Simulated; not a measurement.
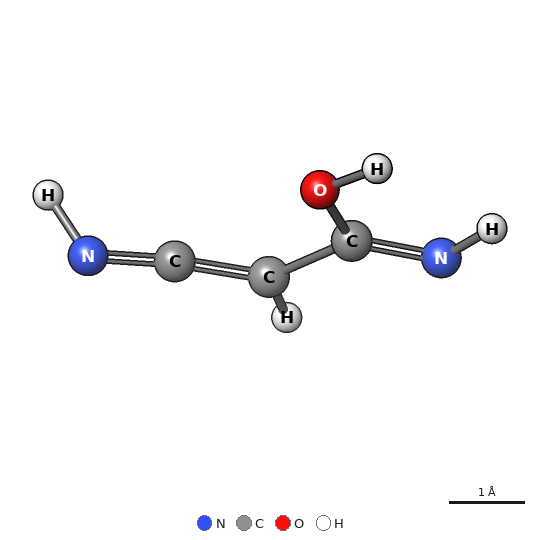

The picture shows the input geometry.

Input file:

```yaml
crystal:
  periodic: [false, false, false]
  atoms:
    - {symbol: N, position_ang: [1.299104, -0.152305, 2.302124]}
    - {symbol: C, position_ang: [0.585691, -0.450229, 1.372276]}
    - {symbol: C, position_ang: [-0.085432, -0.841357, 0.310752]}
    - {symbol: C, position_ang: [-0.323736, 0.018694, -0.836356]}
    - {symbol: N, position_ang: [-0.973193, -0.405073, -1.838613]}
    - {symbol: O, position_ang: [0.219449, 1.252211, -0.670220]}
    - {symbol: H, position_ang: [0.874398, 0.294905, 3.110542]}
    - {symbol: H, position_ang: [-0.495053, -1.841546, 0.281509]}
    - {symbol: H, position_ang: [-1.067834, 0.296310, -2.570163]}
    - {symbol: H, position_ang: [0.049604, 1.777190, -1.458851]}
basis:
  gaussian: {orbitals: def2-SVP}
hamiltonian: {xc: {name: PBE}}
md: {timestep: 0.5 fs, n_steps: 30, ensemble: nvt_nose_hoover, temperature: 500, initial_velocities: maxwell_boltzmann, seed: 419}
```

It was started with:

```sh
dft run in.yaml --threads 4 --pin off --events-out ev --progress --plain --max-ram 10444MiB
```

What the program printed (its end):

```
mean field -8185.84855349 eV, -300.8243857735 hartree, gradient 1.2e-5 eV, S^2 0.000000; 0 other end points of the search recorded, 0 dependent functions left out
the calculation of the forces begins
reference -8185.84858663 eV, -300.8243869911 hartree; 22, 22 occupied and 82, 82 virtual orbitals, 1193 factors
1193 factors; their error is unknown
mean field -8185.84855349 eV, -300.8243857735 hartree, gradient 2.6e-5 eV, S^2 0.000000; 1 other end points of the search recorded, 0 dependent functions left out
the calculation of the forces begins
reference -8185.84858663 eV, -300.8243869911 hartree; 22, 22 occupied and 82, 82 virtual orbitals, 1193 factors
md step    30: t =    15.00 fs  T =   321.6 K  F+E_penalty+E_count = -8185.84855349 eV  E_kin = 0.332608 eV  conserved = -8185.51844918 eV  (34 SCF iters)
Total energy: -8185.84858663 eV, -300.8243869911 hartree
Atom 0 at     1.336749    -0.205074     2.324108 Å, force    -0.021663     1.152443     1.338215 eV/Å
Atom 1 at     0.517440    -0.407530     1.437316 Å, force     0.346916    -0.597298    -0.923012 eV/Å
Atom 2 at    -0.029800    -0.837277     0.296715 Å, force    -1.648829    -0.345370    -0.838524 eV/Å
Atom 3 at    -0.313892     0.035919    -0.890180 Å, force     0.149229    -1.029440     0.914785 eV/Å
Atom 4 at    -1.003047    -0.464281    -1.875973 Å, force     0.471275     1.708666     0.126073 eV/Å
Atom 5 at     0.226947     1.284161    -0.653956 Å, force    -0.677321     0.206927    -1.330930 eV/Å
Atom 6 at     1.044219     0.433751     3.116201 Å, force     0.197443    -0.728590    -0.544198 eV/Å
Atom 7 at    -0.660644    -1.774813     0.252504 Å, force     0.716004     0.601186     0.307771 eV/Å
Atom 8 at    -1.188261     0.285698    -2.600987 Å, force     0.208264    -0.647114     0.473143 eV/Å
Atom 9 at    -0.028398     1.868470    -1.415542 Å, force     0.258682    -0.321409     0.476678 eV/Å
Dipole moment:    -0.135145     0.580701     0.139358 e Å
```

Self-consistency was reached.

Run time: the calculation behind this (10 atoms in its input) took 15 s (wall time) on 4 threads of AMD EPYC 9R45. The host was shared, and the program was a development build.
